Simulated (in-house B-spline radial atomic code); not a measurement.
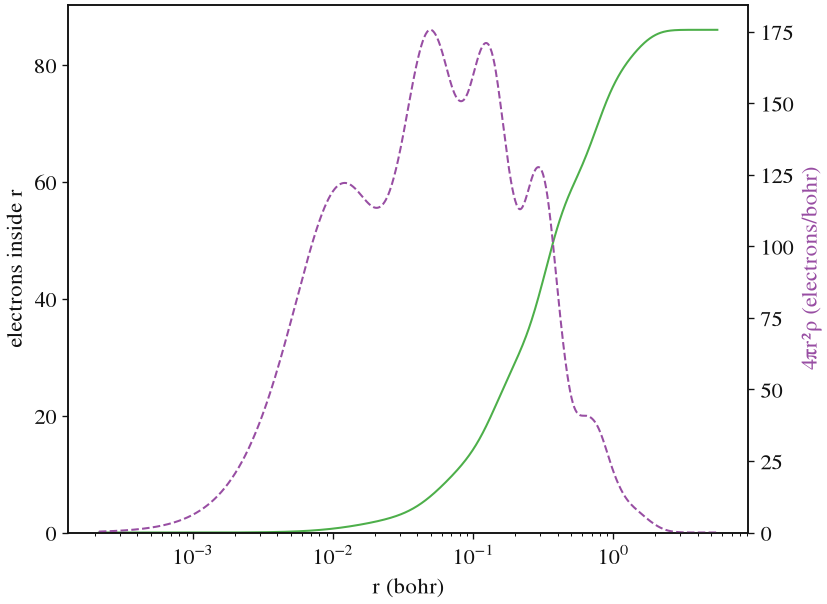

The plutonium ion Pu⁸⁺ in the configuration [Xe] 4f14 5d10 5f3 6s2 6p3 (high spin). All numbers are computed, not measured: non-relativistic LDA (Slater, VWN5), spin-polarised, spherical fractional occupations, point nucleus, basis-set limit (an in-house B-spline radial code).

The plot shows the number of electrons inside radius r (solid) and the radial density 4πr²ρ (dashed).

Question: What does the plot show?

Answer: The count levels off at 86 electrons. Half of them lie within 0.314 bohr, 90 % within 1.05 bohr and 99 % within 2.01 bohr. The radial density has minima at 0.020, 0.082, 0.22 and 0.61 bohr, where the count stands at 1.9, 11.5, 31.1 and 63.3; these part the shells that the density resolves.

Timing: a run of the calculation behind this needed 0.45 s (wall time) on one thread (processor not recorded).
